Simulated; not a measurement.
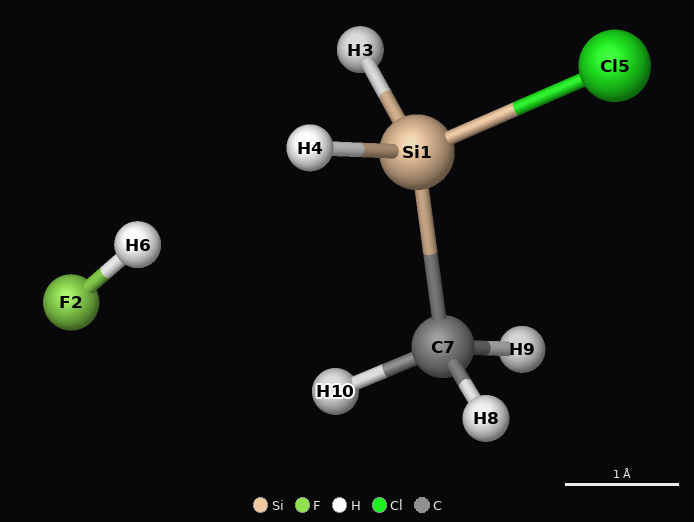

The atoms are numbered. The geometry was computed by an optimisation with PBE0-D4/def2-TZVP.

Question: What is the geometry at C7?

Answer: C7 has 4 neighbours (Si1 at 1.85, H8 at 1.09, H9 at 1.09, H10 at 1.09 Å); the arrangement is tetrahedral.

Question: Describe the coordination of atom 1.

Answer: Si1 has 4 neighbours (H3 at 1.48, H4 at 1.50, Cl5 at 2.06, C7 at 1.85 Å); the arrangement is tetrahedral.

Timing: the PBE0-D4/def2-TZVP run behind this (10 atoms in its input) took 2.9 min of wall time on 3 threads of Intel Xeon at 2.3 GHz. The host was shared with other jobs. The program was a development build.
